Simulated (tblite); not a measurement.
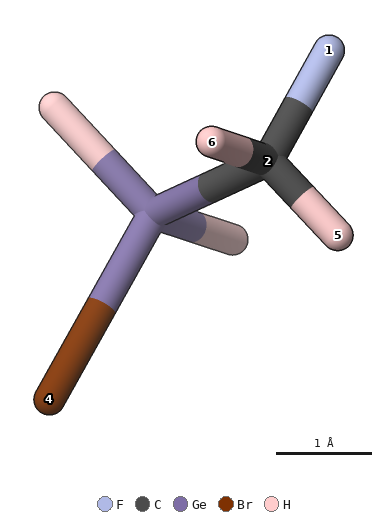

Fig. 1: The input geometry (stick view, seen at a tilt; atoms are numbered from 1 in the order of the input). Sticks mark near contacts.

## Geometry relaxation, with input and output: CH₄BrFGe

- system: CH₄BrFGe, SMILES F[CH2][GeH2][Br]
- method: GFN2-xTB geometry optimisation, gas phase (tblite 0.8.0)

It belongs to a series of runs on one base structure; here: terminal Ge group replaced by H.

## The input
```
{"job": {"kind": "relax", "xc": "GFN2-xTB", "basis": "xTB"}, "charge": 0, "multiplicity": 1}
F     -1.744900    -0.669200     0.780200
C     -1.020300     0.261900     0.057000
Ge     0.852000    -0.314600     0.002500
Br     2.082400     1.255000    -1.213500
H     -1.417100     0.331600    -0.957500
H     -1.085800     1.246600     0.560600
H      0.934400    -1.690600    -0.699000
H      1.408400    -0.411400     1.445100
```

The first line tells a small driver script what to run in tblite; the rest is the geometry in Å.

Machine: 1 CPU thread, shared host.

Launched with:
```bash
OMP_NUM_THREADS=1 python <driver script> task.json out
```

## Log
```
step      E/eV     max force
  0    -406.98366    0.939
  1    -407.01608    0.618
  2    -407.05200    0.509
  3    -407.06075    0.331
  4    -407.06754    0.256
  5    -407.07068    0.260
  6    -407.07490    0.329
  7    -407.07766    0.227
  8    -407.07949    0.132
  9    -407.08038    0.117
 10    -407.08094    0.101
 11    -407.08142    0.087
 12    -407.08200    0.082
 13    -407.08253    0.074
 14    -407.08285    0.045
 15    -407.08298    0.032
 16    -407.08306    0.035
 17    -407.08317    0.036
 18    -407.08327    0.029
 19    -407.08333    0.021
 20    -407.08337    0.020
 21    -407.08343    0.032
 22    -407.08354    0.041
 23    -407.08367    0.042
 24    -407.08377    0.028
 25    -407.08381    0.014
 26    -407.08383    0.014
 27    -407.08385    0.015
 28    -407.08388    0.019
 29    -407.08390    0.016
 30    -407.08391    0.010
 31    -407.08392    0.010
 32    -407.08393    0.008
```

## Trajectory as extended XYZ (Å, eV, eV/Å), 13 of the 33 frames kept, from step=0 to step=32
```
8
Properties=species:S:1:pos:R:3:forces:R:3 step=0 energy=-406.98366
F    -1.7449   -0.6692    0.7802    0.1710   0.4060  -0.3020
C    -1.0203    0.2619    0.0570   -0.0940   0.4330   0.2400
Ge    0.8520   -0.3146    0.0025    0.8380  -0.4180   0.0620
Br    2.0824    1.2550   -1.2135   -0.3960  -0.4890   0.3860
H    -1.4171    0.3316   -0.9575   -0.3430   0.0060   0.0940
H    -1.0858    1.2466    0.5606   -0.3220  -0.3870  -0.1540
H     0.9344   -1.6906   -0.6990    0.1540   0.4000   0.1570
H     1.4084   -0.4114    1.4451   -0.0080   0.0490  -0.4830
8
Properties=species:S:1:pos:R:3:forces:R:3 step=3 energy=-407.06075
F    -1.7378   -0.6462    0.7649   -0.0190  -0.0210   0.0290
C    -1.0099    0.2769    0.0554    0.2330  -0.0760  -0.1600
Ge    0.8909   -0.3365    0.0070   -0.3250   0.0570   0.0280
Br    2.0559    1.2199   -1.1862   -0.0420  -0.1250   0.0890
H    -1.4408    0.3340   -0.9480   -0.0940   0.0650   0.0100
H    -1.1117    1.2367    0.5582   -0.1280   0.1650   0.0480
H     0.9490   -1.6664   -0.6902    0.1820  -0.0510  -0.0470
H     1.4133   -0.4089    1.4143    0.1930  -0.0130   0.0040
8
Properties=species:S:1:pos:R:3:forces:R:3 step=5 energy=-407.07068
F    -1.7362   -0.6419    0.7624    0.0470  -0.0100  -0.0070
C    -0.9992    0.2786    0.0489   -0.2280   0.1050   0.0690
Ge    0.8821   -0.3392    0.0100   -0.1270  -0.0400   0.0440
Br    2.0482    1.2056   -1.1755    0.0270  -0.0130   0.0050
H    -1.4509    0.3383   -0.9459   -0.0010   0.0540  -0.0230
H    -1.1237    1.2416    0.5587    0.0040  -0.0160  -0.0730
H     0.9630   -1.6644   -0.6911    0.1330  -0.0650  -0.0430
H     1.4258   -0.4091    1.4079    0.1440  -0.0140   0.0270
8
Properties=species:S:1:pos:R:3:forces:R:3 step=8 energy=-407.07949
F    -1.7333   -0.6410    0.7616   -0.1100  -0.0180   0.0350
C    -1.0145    0.2887    0.0477   -0.0640  -0.0250   0.0210
Ge    0.8622   -0.3473    0.0180    0.1270  -0.0340  -0.0040
Br    2.0442    1.1903   -1.1647    0.0250   0.0190  -0.0160
H    -1.4617    0.3497   -0.9479   -0.0220   0.0180  -0.0420
H    -1.1357    1.2501    0.5531   -0.0070   0.0530   0.0120
H     0.9928   -1.6695   -0.6962    0.0320   0.0060   0.0210
H     1.4551   -0.4115    1.4038    0.0200  -0.0190  -0.0270
8
Properties=species:S:1:pos:R:3:forces:R:3 step=11 energy=-407.08142
F    -1.7441   -0.6409    0.7639   -0.0620   0.0580  -0.0210
C    -1.0229    0.2883    0.0497    0.0440  -0.0230  -0.0010
Ge    0.8670   -0.3506    0.0188   -0.0430   0.0380  -0.0160
Br    2.0465    1.1896   -1.1645    0.0150   0.0150  -0.0120
H    -1.4656    0.3533   -0.9506    0.0030  -0.0170   0.0460
H    -1.1388    1.2549    0.5525   -0.0050  -0.0450  -0.0040
H     1.0029   -1.6709   -0.6955    0.0250  -0.0090   0.0090
H     1.4642   -0.4143    1.4011    0.0230  -0.0160  -0.0010
8
Properties=species:S:1:pos:R:3:forces:R:3 step=13 energy=-407.08253
F    -1.7592   -0.6352    0.7638    0.0050   0.0560  -0.0360
C    -1.0250    0.2854    0.0513   -0.0210   0.0210   0.0160
Ge    0.8687   -0.3498    0.0178   -0.0580   0.0110   0.0050
Br    2.0495    1.1906   -1.1656   -0.0060   0.0060  -0.0020
H    -1.4685    0.3543   -0.9487    0.0290  -0.0280   0.0320
H    -1.1416    1.2545    0.5520    0.0280  -0.0680  -0.0100
H     1.0125   -1.6723   -0.6936    0.0140   0.0050   0.0040
H     1.4727   -0.4180    1.3983    0.0100  -0.0030  -0.0090
8
Properties=species:S:1:pos:R:3:forces:R:3 step=16 energy=-407.08306
F    -1.7663   -0.6299    0.7621   -0.0160  -0.0090   0.0100
C    -1.0266    0.2847    0.0524    0.0000  -0.0050  -0.0050
Ge    0.8658   -0.3490    0.0178    0.0040  -0.0090   0.0050
Br    2.0497    1.1912   -1.1659   -0.0240  -0.0050   0.0080
H    -1.4675    0.3526   -0.9469    0.0140  -0.0080  -0.0250
H    -1.1403    1.2514    0.5521    0.0230   0.0200   0.0170
H     1.0176   -1.6721   -0.6924    0.0020   0.0120   0.0020
H     1.4768   -0.4197    1.3961   -0.0020   0.0040  -0.0120
8
Properties=species:S:1:pos:R:3:forces:R:3 step=19 energy=-407.08333
F    -1.7724   -0.6273    0.7619   -0.0110  -0.0010   0.0030
C    -1.0281    0.2842    0.0529    0.0160  -0.0110  -0.0010
Ge    0.8638   -0.3499    0.0188    0.0090  -0.0040   0.0000
Br    2.0455    1.1911   -1.1649   -0.0210   0.0040   0.0020
H    -1.4641    0.3501   -0.9492    0.0040   0.0130   0.0020
H    -1.1353    1.2513    0.5543    0.0000   0.0080  -0.0110
H     1.0207   -1.6702   -0.6916   -0.0010  -0.0110  -0.0100
H     1.4789   -0.4198    1.3932    0.0040   0.0030   0.0150
8
Properties=species:S:1:pos:R:3:forces:R:3 step=21 energy=-407.08343
F    -1.7759   -0.6262    0.7621    0.0100   0.0170  -0.0130
C    -1.0278    0.2831    0.0532   -0.0070   0.0080   0.0090
Ge    0.8641   -0.3509    0.0192   -0.0020  -0.0140   0.0090
Br    2.0421    1.1914   -1.1643   -0.0140   0.0140  -0.0050
H    -1.4625    0.3503   -0.9500    0.0080   0.0090   0.0180
H    -1.1335    1.2519    0.5541    0.0010  -0.0220  -0.0230
H     1.0222   -1.6705   -0.6921    0.0000  -0.0130  -0.0090
H     1.4803   -0.4197    1.3932    0.0040   0.0020   0.0140
8
Properties=species:S:1:pos:R:3:forces:R:3 step=24 energy=-407.08377
F    -1.7854   -0.6207    0.7610    0.0180   0.0170  -0.0140
C    -1.0257    0.2801    0.0545   -0.0130   0.0200   0.0020
Ge    0.8644   -0.3570    0.0225   -0.0050  -0.0170   0.0120
Br    2.0263    1.1949   -1.1630   -0.0010   0.0190  -0.0110
H    -1.4550    0.3522   -0.9505    0.0000  -0.0080   0.0040
H    -1.1260    1.2518    0.5505    0.0000  -0.0160   0.0000
H     1.0261   -1.6734   -0.6956    0.0020  -0.0050   0.0080
H     1.4845   -0.4185    1.3961    0.0000  -0.0100  -0.0010
8
Properties=species:S:1:pos:R:3:forces:R:3 step=27 energy=-407.08385
F    -1.7859   -0.6189    0.7600   -0.0030  -0.0050   0.0040
C    -1.0255    0.2808    0.0543    0.0090  -0.0030  -0.0070
Ge    0.8640   -0.3588    0.0237    0.0050   0.0100  -0.0080
Br    2.0230    1.1969   -1.1634   -0.0090   0.0010   0.0010
H    -1.4539    0.3519   -0.9507   -0.0030   0.0010  -0.0080
H    -1.1247    1.2514    0.5504   -0.0020   0.0130   0.0070
H     1.0269   -1.6745   -0.6954    0.0020  -0.0060   0.0090
H     1.4852   -0.4194    1.3966    0.0010  -0.0110   0.0020
8
Properties=species:S:1:pos:R:3:forces:R:3 step=29 energy=-407.08390
F    -1.7864   -0.6176    0.7594   -0.0010  -0.0060   0.0040
C    -1.0250    0.2815    0.0537    0.0020  -0.0060   0.0010
Ge    0.8644   -0.3596    0.0240    0.0020   0.0130  -0.0090
Br    2.0198    1.1987   -1.1639   -0.0080  -0.0040   0.0040
H    -1.4535    0.3517   -0.9516    0.0030   0.0070   0.0000
H    -1.1241    1.2520    0.5509    0.0010   0.0040  -0.0060
H     1.0280   -1.6760   -0.6942    0.0010  -0.0020   0.0070
H     1.4860   -0.4213    1.3970    0.0000  -0.0070  -0.0010
8
Properties=species:S:1:pos:R:3:forces:R:3 step=32 energy=-407.08393
F    -1.7871   -0.6171    0.7592    0.0030   0.0000  -0.0010
C    -1.0246    0.2813    0.0537   -0.0030   0.0010   0.0030
Ge    0.8647   -0.3595    0.0238   -0.0040  -0.0050   0.0050
Br    2.0163    1.2000   -1.1639    0.0020   0.0030  -0.0030
H    -1.4524    0.3524   -0.9520    0.0030   0.0030   0.0040
H    -1.1231    1.2526    0.5502    0.0010  -0.0040  -0.0060
H     1.0288   -1.6771   -0.6929    0.0000   0.0040   0.0050
H     1.4865   -0.4232    1.3972   -0.0020  -0.0020  -0.0060
```

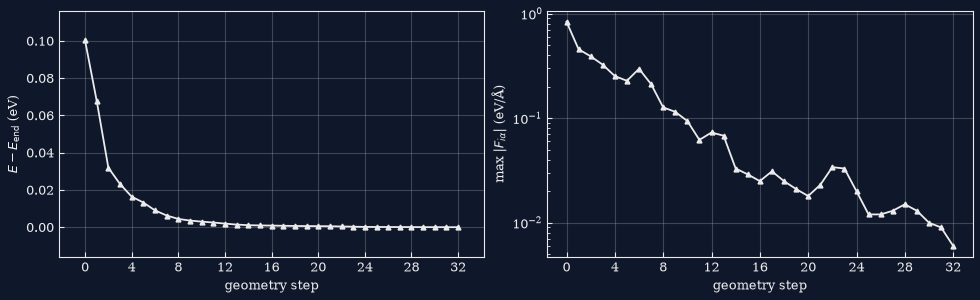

Fig. 2: Progress of the relaxation, step by step (steps are counted from 0).

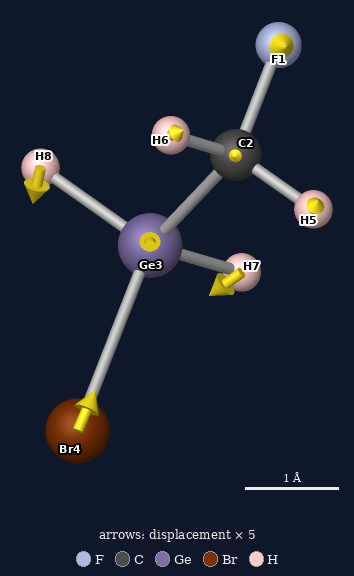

Fig. 3: The starting structure with the displacements as yellow arrows, magnified 5 times (ball-and-stick view, seen at a tilt). The two geometries are laid on each other by the best rigid fit. The atom that moves furthest after the best rigid fit is Br4 (0.099 Å). By element the largest moves are Br 0.099 Å, H 0.095 Å, F 0.071 Å, Ge 0.052 Å, C 0.020 Å. Distances before and after: Ge3–Br4 2.336 → 2.274 Å, Ge3–H7 1.547 → 1.509 Å, C2–Ge3 1.960 → 1.995 Å, C2–H6 1.108 → 1.095 Å. Among the angles that change: C2–Ge3–H7 109.0° → 113.0°, C2–Ge3–H8 109.6° → 113.0°, C2–Ge3–Br4 108.7° → 105.5°. After 32 geometry steps the energy has fallen by 0.100 eV. The largest force component goes from 0.84 to 0.006 eV/Å. (Atoms are counted from 1 in the order of the input.)

## Results in brief

| quantity | value |
| --- | --- |
| outcome | converged |
| total energy | −407.0839 eV |
| peak memory | 0.18 GiB |

Cost: the GFN2-xTB geometry optimisation behind this (8 atoms in its input) took 0.2 s of wall time on one thread of Arm Neoverse N1. The machine was shared, so the time is rough.
